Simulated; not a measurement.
BCl$_{2}$F$_{2}$: several calculations on one system

**1. Relaxation**

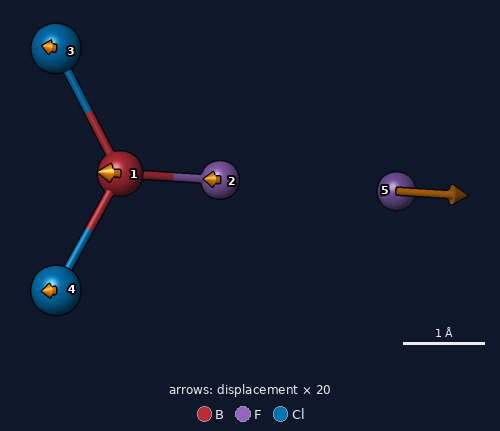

This is a relaxation of BCl2F2 (multiplicity 2). The starting structure is drawn; orange arrows show the displacements, magnified 20 times. The two geometries are superimposed by the best rigid fit.

The picture is a ball-and-stick view, seen at a tilt.

The run was meant to prepare an end point of a later path (reaction) calculation, from a guessed geometry; whether the relaxed structure still is that end point isn't judged here.

Level of theory: UKS r2SCAN/cc-pVDZ. (collinear spin; force threshold 0.03 eV/Å; at most 50 steps)

Q: What happened in the run?

A: The energy falls by 0.002 eV in 2 geometry steps. The largest force component goes from 0.24 to 0.0059 eV/Å. The atom that moves furthest after the best rigid fit is F5 (0.049 Å). By element the largest moves are F 0.049 Å, B 0.016 Å, Cl 0.010 Å. Among the contacts that change: B1–F2 1.326 → 1.330 Å. The run took 27 s on 4 threads of Intel(R) Xeon(R) Platinum 8223CL CPU @ 3.00GHz (Skylake/Cascade Lake), with other jobs on the host, peak memory 0.27 GiB.

Limits of the set-up: the start holds two separate molecules, 2.3 Å apart at their closest, whose relative position is a soft coordinate and is computed without a dispersion correction.

**2. Relaxation**

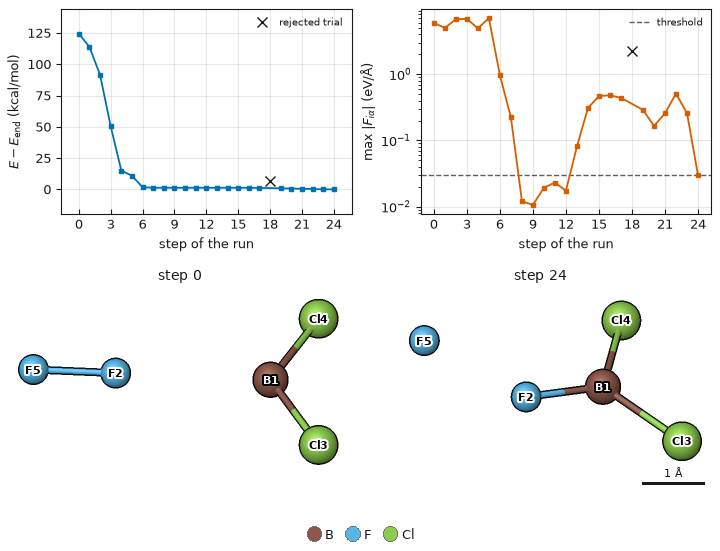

First and last geometry of a relaxation of BCl$_{2}$F$_{2}$ (multiplicity 2), with the history of the run. A ball-and-stick model, seen from a free direction.

The run was meant to prepare an end point of a later path (reaction) calculation, from a guessed geometry; whether the relaxed structure still is that end point isn't judged here.

Computed with UKS r2SCAN/cc-pVDZ. Set-up: collinear spin; force threshold 0.03 eV/Å; at most 50 steps.

Question: What do the curves and the structures tell?

Answer: It converged. After 23 accepted moves (24 points after the start) the energy has fallen by 124.5 kcal/mol. The largest force component goes from 6 to 0.03 eV/Å. The line search rejected the trial step at point 18 of the run, counted from 0. The forces were under the threshold at step 8 (counted from 0), but the run went on from there. The atom that moves furthest after the best rigid fit is F2 (1.07 Å). Largest moves by element: F 1.07 Å, Cl 0.93 Å, B 0.51 Å. Among the contacts that change: B1–F2 2.515 → 1.335 Å, F2–F5 1.335 → 2.262 Å, B1–Cl3 1.733 → 1.748 Å, B1–Cl4 1.733 → 1.742 Å. New bonds form, among them: B1–F2 (2.52 → 1.34 Å). Bonds break, among them: F2–F5 (1.34 → 2.26 Å). Bond angles that change, for instance: Cl3–B1–Cl4 126.4° → 122.4°. The run took 2.1 min on 4 threads of Intel(R) Xeon(R) Platinum 8223CL CPU @ 3.00GHz (Skylake/Cascade Lake), on a shared host, peak memory 0.26 GiB.

Limits of the set-up: the start holds two separate molecules, 2.5 Å apart at their closest, whose relative position is a soft coordinate and is computed without a dispersion correction.

**3. Path**

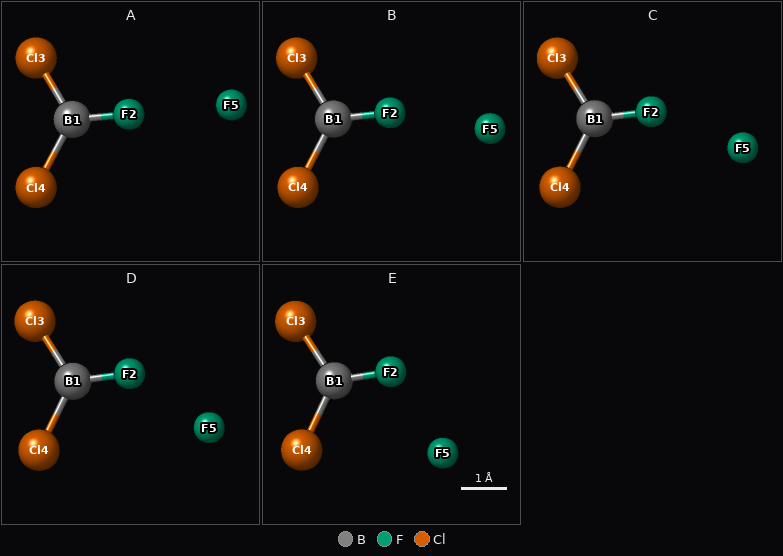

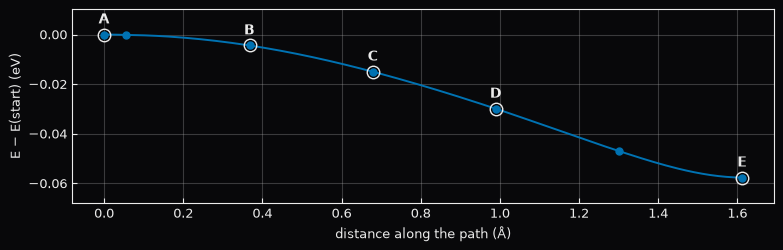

NEB run on BCl2F2 (multiplicity 2), made up at the start of BCl2F and F. Images are numbered from 0 (start) to 6 (end). Frames A to E are images 0, 2, 3, 4, 6. The picture is a ball-and-stick view, seen at a tilt.

All numbers below come from UKS r2SCAN/cc-pVDZ. Run with 5 movable images; climbing image; force threshold 0.03 eV/Å; iteration limit 58; starting path through a guess of the saddle point.

**Read off the barrier and say what moves.**

No bond forms or breaks between the ends. No barrier shows: the energy is highest at the start, and the end lies 0.058 eV below the start. The band converged in 31 iterations. The largest component of the band force went from 15 to 0.029 eV/Å.

Limits of the set-up: the start holds two separate molecules, 2.4 Å apart at their closest, whose relative position is a soft coordinate and is computed without a dispersion correction.
